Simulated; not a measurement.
CH3ClSSn

The calculation's input:

```
crystal:
  periodic: [false, false, false]
  atoms:
    - {symbol: C, position_ang: [-0.279936, 0.679517, -0.645797]}
    - {symbol: S, position_ang: [-0.844589, 0.566046, 1.071880]}
    - {symbol: Sn, position_ang: [0.197186, -1.319487, 2.154938]}
    - {symbol: Cl, position_ang: [1.515150, -2.133449, 0.341011]}
    - {symbol: H, position_ang: [0.431427, -0.110852, -0.880399]}
    - {symbol: H, position_ang: [-1.148257, 0.598357, -1.298856]}
    - {symbol: H, position_ang: [0.190221, 1.651969, -0.788476]}
basis:
  gaussian: {orbitals: def2-TZVPP}
hamiltonian: {xc: pbe0, dispersion: d4}
output: {orbitals: {seedname: orbitals}}
```

Run with:

```sh
dft run in.yaml --threads 2 --pin off --events-out ev --progress --plain --max-ram 32768MiB --backend cpu
```

Geometry: PBE0-D4/def2-TZVP; core potentials replace the inner electrons of Sn.

Computed with RKS PBE0-D4/def2-TZVPP.

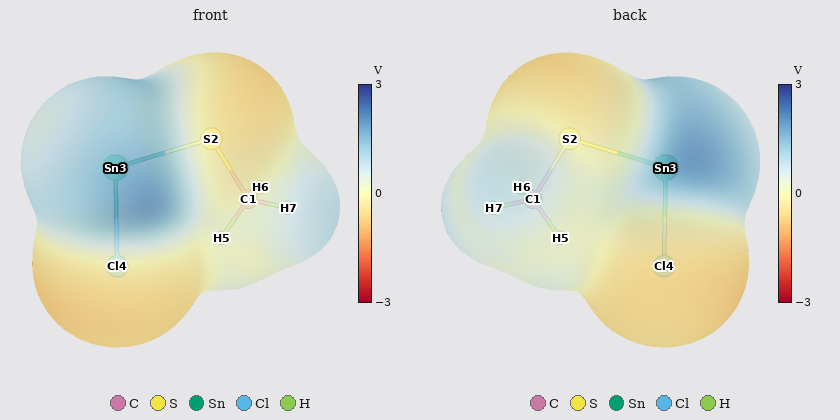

Figure 1. The electrostatic potential painted on the density surface at 0.002 e/bohr³, seen from the front and from behind; the colour scale runs from red (negative) to blue (positive).

> Describe the electrostatic potential map.

The most negative region (about −0.7 V) lies over Cl4, the most positive (about +2.0 V) over Sn3.

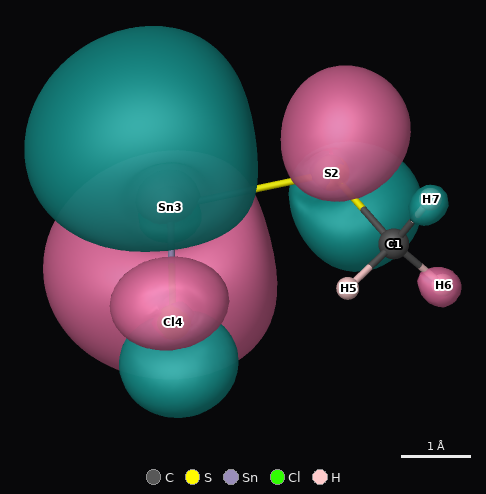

Figure 2. The LUMO at ±0.06 Å⁻³ᐟ² (teal and pink are the two phases), seen at an oblique angle.

> Where does this orbital lie, and at what energy?

Its weight (Hirshfeld) is mainly on Sn3 (about 80 %), S2 (about 15 %) and Cl4 (about 5 %). Its energy is −2.58 eV.

The PBE0-D4/def2-TZVPP single point behind this (7 atoms in its input) needed 7.5 s on 2 threads (processor not recorded). The program was a development build.
